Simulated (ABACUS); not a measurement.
## Run report: PbHNO₄, band-structure run (part 1 of 2)

System: PbHNO₄ (14 atoms in the cell).
Method: Kohn-Sham DFT of a periodic cell, BP86, PseudoDojo NC SR 0.4.1 PBE standard, no spin polarisation (ABACUS 3.10.1).

The structure was built on a prototype by a generator; it need not be a known phase. It belongs to a series of runs on one base structure; here: bands on the converged density.

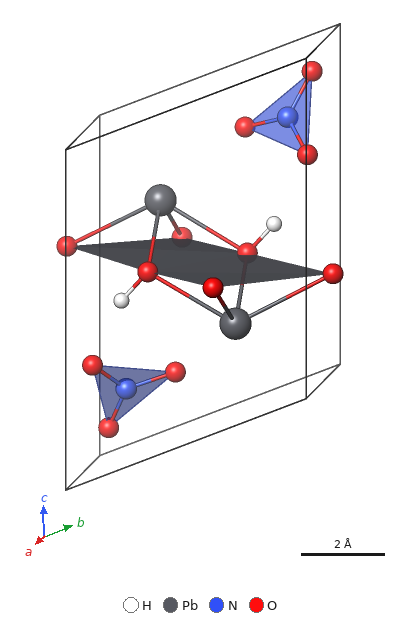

Figure 1. The structure (polyhedral view of the cell of the calculation, seen slightly off an axis; polyhedra are completed across the faces of the cell). An atom can appear more than once, as a periodic image.

**Input file**
```
INPUT_PARAMETERS
suffix              HPbNO4
calculation         nscf
basis_type          pw
pseudo_dir          ./
symmetry            -1
dft_functional      GGA_X_B88+GGA_C_P86
ecutwfc             84.0
pseudo_rcut         7
nspin               1
nbands              59
ks_solver           dav
smearing_method     fd
smearing_sigma      0.00367493
scf_thr             1e-08
scf_nmax            100
mixing_type         broyden
mixing_beta         0.7
init_chg            file
pw_diag_thr         1e-07
out_band            1
kpar                8
```

**File STRU**
```
ATOMIC_SPECIES
H 1.0080 H.upf
Pb 207.2000 Pb.upf
N 14.0070 N.upf
O 15.9990 O.upf

LATTICE_CONSTANT
1.8897261246

LATTICE_VECTORS
4.1204000000 -0.0008100000 -0.0112000000
0.0040400000 6.4272200000 0.0536000000
0.0279100000 3.2070700000 7.7499400000

ATOMIC_POSITIONS
Direct

H
0.0
2
0.9036600000 0.2182100000 0.4885100000 1 1 1
0.4033700000 0.7817700000 0.5114200000 1 1 1

Pb
0.0
2
0.3945500000 0.3086300000 0.7072500000 1 1 1
0.8948900000 0.6913500000 0.2926600000 1 1 1

N
0.0
2
0.6340900000 0.1999000000 0.2073000000 1 1 1
0.1338600000 0.8001200000 0.7927500000 1 1 1

O
0.0
8
0.9082900000 0.3286600000 0.5436900000 1 1 1
0.5379200000 0.3907600000 0.1949700000 1 1 1
0.5348300000 0.1127900000 0.1060200000 1 1 1
0.8371800000 0.0888700000 0.3267200000 1 1 1
0.4081700000 0.6713200000 0.4562400000 1 1 1
0.0377400000 0.6092400000 0.8052000000 1 1 1
0.0342900000 0.8873700000 0.8939700000 1 1 1
0.3371600000 0.9110100000 0.6733000000 1 1 1
```

**File KPT**
```
K_POINTS
11
Line
0.00000000 0.50000000 0.50000000 6 // X
0.00000000 0.00000000 0.00000000 6 // G
0.50000000 0.00000000 0.00000000 1 // Y
0.50000000 0.50000000 0.50000000 6 // L
0.00000000 0.00000000 0.00000000 6 // G
-0.50000000 0.00000000 -0.50000000 1 // Z
-0.50000000 0.50000000 0.00000000 6 // N
0.00000000 0.00000000 0.00000000 6 // G
0.00000000 0.00000000 -0.50000000 1 // M
0.00000000 0.50000000 0.00000000 6 // R
0.00000000 0.00000000 0.00000000 1 // G
```

Hardware: 8 threads of AMD EPYC (Zen 3), 32 GiB of memory available, shared host.

Run as:
```bash
OMP_NUM_THREADS=1 mpirun -np 8 abacus > log
```

**What the program printed**
```
ABACUS v3.10.1

               Atomic-orbital Based Ab-initio Computation at UStc

 ------------------------------------------------------------------------------------

 READING GENERAL INFORMATION
                           global_out_dir = OUT.HPbNO4/
                           global_in_card = INPUT
                               pseudo_dir = ./
                              orbital_dir =
                                    DSIZE = 8
                                    GSIZE = 1

 READING UNITCELL INFORMATION
                                    ntype = 4
                  lattice constant (Bohr) = 1.88973
              lattice constant (Angstrom) = 1

 READING ATOM TYPE 1
                               atom label = H
                      L=0, number of zeta = 1
                      L=1, number of zeta = 1
                      L=2, number of zeta = 1
             number of atom for this type = 2

 READING ATOM TYPE 2
                               atom label = Pb
                      L=0, number of zeta = 1
                      L=1, number of zeta = 1
                      L=2, number of zeta = 1
             number of atom for this type = 2

 READING ATOM TYPE 3
                               atom label = N
                      L=0, number of zeta = 1
                      L=1, number of zeta = 1
                      L=2, number of zeta = 1
             number of atom for this type = 2

 READING ATOM TYPE 4
                               atom label = O
                      L=0, number of zeta = 1
                      L=1, number of zeta = 1
                      L=2, number of zeta = 1
             number of atom for this type = 8

                        TOTAL ATOM NUMBER = 14
DIRECT COORDINATES
    atom                   x                   y                   z     mag                  vx                  vy                  vz
taud_H1            0.9036600000        0.2182100000        0.4885100000  0.0000        0.0000000000        0.0000000000        0.0000000000
taud_H2            0.4033700000        0.7817700000        0.5114200000  0.0000        0.0000000000        0.0000000000        0.0000000000
taud_Pb1            0.3945500000        0.3086300000        0.7072500000  0.0000        0.0000000000        0.0000000000        0.0000000000
taud_Pb2            0.8948900000        0.6913500000        0.2926600000  0.0000        0.0000000000        0.0000000000        0.0000000000
taud_N1            0.6340900000        0.1999000000        0.2073000000  0.0000        0.0000000000        0.0000000000        0.0000000000
taud_N2            0.1338600000        0.8001200000        0.7927500000  0.0000        0.0000000000        0.0000000000        0.0000000000
taud_O1            0.9082900000        0.3286600000        0.5436900000  0.0000        0.0000000000        0.0000000000        0.0000000000
taud_O2            0.5379200000        0.3907600000        0.1949700000  0.0000        0.0000000000        0.0000000000        0.0000000000
taud_O3            0.5348300000        0.1127900000        0.1060200000  0.0000        0.0000000000        0.0000000000        0.0000000000
taud_O4            0.8371800000        0.0888700000        0.3267200000  0.0000        0.0000000000        0.0000000000        0.0000000000
taud_O5            0.4081700000        0.6713200000        0.4562400000  0.0000        0.0000000000        0.0000000000        0.0000000000
taud_O6            0.0377400000        0.6092400000        0.8052000000  0.0000        0.0000000000        0.0000000000        0.0000000000
taud_O7            0.0342900000        0.8873700000        0.8939700000  0.0000        0.0000000000        0.0000000000        0.0000000000
taud_O8            0.3371600000        0.9110100000        0.6733000000  0.0000        0.0000000000        0.0000000000        0.0000000000

                          Volume (Bohr^3) = 1380.26
                             Volume (A^3) = 204.533

 Lattice vectors: (Cartesian coordinate: in unit of a_0)
              +4.1204            -0.00081             -0.0112
             +0.00404            +6.42722             +0.0536
             +0.02791            +3.20707            +7.74994
 Reciprocal vectors: (Cartesian coordinate: in unit of 2 pi/a_0)
            +0.242693        -0.000145765        -0.000813693
         -0.000144924           +0.156127          -0.0646078
         +0.000351735         -0.00108001           +0.129479
 The esolver type has been set to : ksdft_pw

                PAO radial cut off (Bohr) = 7

 Read in pseudopotential file is H.upf
                     pseudopotential type = NC
          exchange-correlation functional = PBE
                 nonlocal core correction = 0
                        valence electrons = 1
                                     lmax = 1
                           number of zeta = 1
                     number of projectors = 3
                           L of projector = 0
                           L of projector = 0
                           L of projector = 1
 XC functional updated to : GGA_X_B88+GGA_C_P86
          exchange-correlation functional = GGA_X_B88+GGA_C_P86
                PAO radial cut off (Bohr) = 7

 Read in pseudopotential file is Pb.upf
                     pseudopotential type = NC
          exchange-correlation functional = PBE
                 nonlocal core correction = 1
                        valence electrons = 14
                                     lmax = 2
                           number of zeta = 3
                     number of projectors = 6
                           L of projector = 0
                           L of projector = 0
                           L of projector = 1
                           L of projector = 1
                           L of projector = 2
                           L of projector = 2
 XC functional updated to : GGA_X_B88+GGA_C_P86
          exchange-correlation functional = GGA_X_B88+GGA_C_P86
                PAO radial cut off (Bohr) = 7

 Read in pseudopotential file is N.upf
                     pseudopotential type = NC
          exchange-correlation functional = PBE
                 nonlocal core correction = 1
                        valence electrons = 5
                                     lmax = 1
                           number of zeta = 2
                     number of projectors = 4
                           L of projector = 0
                           L of projector = 0
                           L of projector = 1
                           L of projector = 1
 XC functional updated to : GGA_X_B88+GGA_C_P86
          exchange-correlation functional = GGA_X_B88+GGA_C_P86
                PAO radial cut off (Bohr) = 7

 Read in pseudopotential file is O.upf
                     pseudopotential type = NC
          exchange-correlation functional = PBE
                 nonlocal core correction = 1
                        valence electrons = 6
                                     lmax = 2
                           number of zeta = 2
                     number of projectors = 5
                           L of projector = 0
                           L of projector = 0
                           L of projector = 1
                           L of projector = 1
                           L of projector = 2
 XC functional updated to : GGA_X_B88+GGA_C_P86
          exchange-correlation functional = GGA_X_B88+GGA_C_P86
     initial pseudo atomic orbital number = 60

 SETUP THE ELECTRONS NUMBER
             electron number of element H = 1
       total electron number of element H = 2
            electron number of element Pb = 14
      total electron number of element Pb = 28
             electron number of element N = 5
       total electron number of element N = 10
             electron number of element O = 6
       total electron number of element O = 48
            AUTOSET number of electrons:  = 88
                           occupied bands = 44
                                   NBANDS = 59
                                   NLOCAL = 126

%%%%%%%%%%%%%%%%%%%%%%%%%%%%%%%%%%%%%%%%%%%%%%%%%%%%%%%%%%%%%%%%%%%%%%%%%%%%%%%%%%%%%%%%%%%%%%%%%%%%%%%%%%
 Warning: the number of valence electrons in pseudopotential > 4 for Pb: [Xe] 4f14 5d10 6s2 6p2
 Pseudopotentials with additional electrons can yield (more) accurate outcomes, but may be less efficient.
 If you're confident that your chosen pseudopotential is appropriate, you can safely ignore this warning.
%%%%%%%%%%%%%%%%%%%%%%%%%%%%%%%%%%%%%%%%%%%%%%%%%%%%%%%%%%%%%%%%%%%%%%%%%%%%%%%%%%%%%%%%%%%%%%%%%%%%%%%%%%

 SETUP THE PLANE WAVE BASIS
 energy cutoff for charge/potential (unit:Ry) = 336
            fft grid for charge/potential = [ 45, 72, 96 ]
                        fft grid division = [ 1, 1, 1 ]
        big fft grid for charge/potential = [ 45, 72, 96 ]
                                     nbxx = 311040
                                     nrxx = 311040

 SETUP PLANE WAVES FOR CHARGE/POTENTIAL
                    number of plane waves = 143591
                         number of sticks = 2529

 PARALLEL PW FOR CHARGE/POTENTIAL
     PROC   COLUMNS(POT)             PW
        1           2529         143591
 --------------- sum -------------------
        1           2529         143591
                            number of |g| = 71794
                                  max |g| = 30.3932
                                  min |g| = 0

----------- Double Check Mixing Parameters Begin ------------
mixing_type: broyden
mixing_beta: 0.7
mixing_gg0: 1
mixing_gg0_min: 0.1
mixing_ndim: 8
----------- Double Check Mixing Parameters End ------------

 SETUP K-POINTS
                                    nspin = 1
                                   nkstot = 46
K-POINTS DIRECT COORDINATES
 KPOINTS    DIRECT_X    DIRECT_Y    DIRECT_Z  WEIGHT
       1  0.00000000  0.50000000  0.50000000  1.0000
       2  0.00000000  0.41666667  0.41666667  1.0000
       3  0.00000000  0.33333333  0.33333333  1.0000
       4  0.00000000  0.25000000  0.25000000  1.0000
       5  0.00000000  0.16666667  0.16666667  1.0000
       6  0.00000000  0.08333333  0.08333333  1.0000
       7  0.00000000  0.00000000  0.00000000  1.0000
       8  0.08333333  0.00000000  0.00000000  1.0000
       9  0.16666667  0.00000000  0.00000000  1.0000
      10  0.25000000  0.00000000  0.00000000  1.0000
      11  0.33333333  0.00000000  0.00000000  1.0000
      12  0.41666667  0.00000000  0.00000000  1.0000
      13  0.50000000  0.00000000  0.00000000  1.0000
      14  0.50000000  0.50000000  0.50000000  1.0000
      15  0.41666667  0.41666667  0.41666667  1.0000
      16  0.33333333  0.33333333  0.33333333  1.0000
      17  0.25000000  0.25000000  0.25000000  1.0000
      18  0.16666667  0.16666667  0.16666667  1.0000
      19  0.08333333  0.08333333  0.08333333  1.0000
      20  0.00000000  0.00000000  0.00000000  1.0000
      21 -0.08333333  0.00000000 -0.08333333  1.0000
      22 -0.16666667  0.00000000 -0.16666667  1.0000
      23 -0.25000000  0.00000000 -0.25000000  1.0000
      24 -0.33333333  0.00000000 -0.33333333  1.0000
      25 -0.41666667  0.00000000 -0.41666667  1.0000
      26 -0.50000000  0.00000000 -0.50000000  1.0000
      27 -0.50000000  0.50000000  0.00000000  1.0000
      28 -0.41666667  0.41666667  0.00000000  1.0000
      29 -0.33333333  0.33333333  0.00000000  1.0000
      30 -0.25000000  0.25000000  0.00000000  1.0000
[... 16 further k points ...]

           k-point number in this process = 6
       minimum distributed K point number = 5

[... K-POINTS CARTESIAN COORDINATES: 6 rows ...]

[... K-POINTS DIRECT COORDINATES: 6 rows ...]

 SETUP PLANE WAVES FOR WAVE FUNCTIONS
     energy cutoff for wavefunc (unit:Ry) = 84
              fft grid for wave functions = [ 45, 72, 96 ]
                    number of plane waves = 19707
                         number of sticks = 671

 PARALLEL PW FOR WAVE FUNCTIONS
     PROC   COLUMNS(POT)             PW
        1            671          19707
 --------------- sum -------------------
        1            671          19707

 SETUP NONLOCAL PSEUDOPOTENTIALS IN PLANE WAVE BASIS
 H non-local projectors:
 projector 1 L=0
 projector 2 L=0
 projector 3 L=1
 Pb non-local projectors:
 projector 1 L=0
 projector 2 L=0
 projector 3 L=1
 projector 4 L=1
 projector 5 L=2
 projector 6 L=2
 N non-local projectors:
 projector 1 L=0
 projector 2 L=0
 projector 3 L=1
 projector 4 L=1
 O non-local projectors:
 projector 1 L=0
 projector 2 L=0
 projector 3 L=1
 projector 4 L=1
 projector 5 L=2
      TOTAL NUMBER OF NONLOCAL PROJECTORS = 166

 Init Non-Local PseudoPotential table :
 Init Non-Local-Pseudopotential done.

                                     npwx = 17973

 Make real space PAO into reciprocal space.
       max mesh points in Pseudopotential = 701
     dq(describe PAO in reciprocal space) = 0.01
                                    max q = 1104

 number of pseudo atomic orbitals for H is 1
WARNING: norm of atomic wavefunction # 1 of atomic type H is 0.999722, renormalized

 number of pseudo atomic orbitals for Pb is 3
WARNING: norm of atomic wavefunction # 2 of atomic type Pb is 0.999889, renormalized
WARNING: norm of atomic wavefunction # 3 of atomic type Pb is 0.990033, renormalized

 number of pseudo atomic orbitals for N is 2
WARNING: norm of atomic wavefunction # 2 of atomic type N is 0.9999, renormalized

 number of pseudo atomic orbitals for O is 2
WARNING: norm of atomic wavefunction # 2 of atomic type O is 0.999977, renormalized

 -------------------------------------------
 NONSELF-CONSISTENT
 -------------------------------------------
                                 init_chg = file
 try to read charge from file
 Read in the charge density: OUT.HPbNO4//HPbNO4-CHARGE-DENSITY.restart

 PW ALGORITHM --------------- ION=   1  ELEC=   1--------------------------------

 k(1/46) Iter steps (avg)=23 threshold=1e-07

 k(2/46) Iter steps (avg)=21 threshold=1e-07
 k(3/46) Iter steps (avg)=19 threshold=1e-07
 k(4/46) Iter steps (avg)=18 threshold=1e-07
 k(5/46) Iter steps (avg)=18 threshold=1e-07
 k(6/46) Iter steps (avg)=18 threshold=1e-07
[... levels at 6 k points of this process ...]

 Density error is 0.00000000000
                          Error Threshold = 1.00000000000e-07
----------------------------------------------------------
     Energy           Rydberg                 eV
```

Cost: the ABACUS run behind this (14 atoms in its input, one SCF iteration) took 2.4 min of wall time on 8 MPI ranks of AMD EPYC 7R43 (Zen 3). The machine was shared with other jobs.
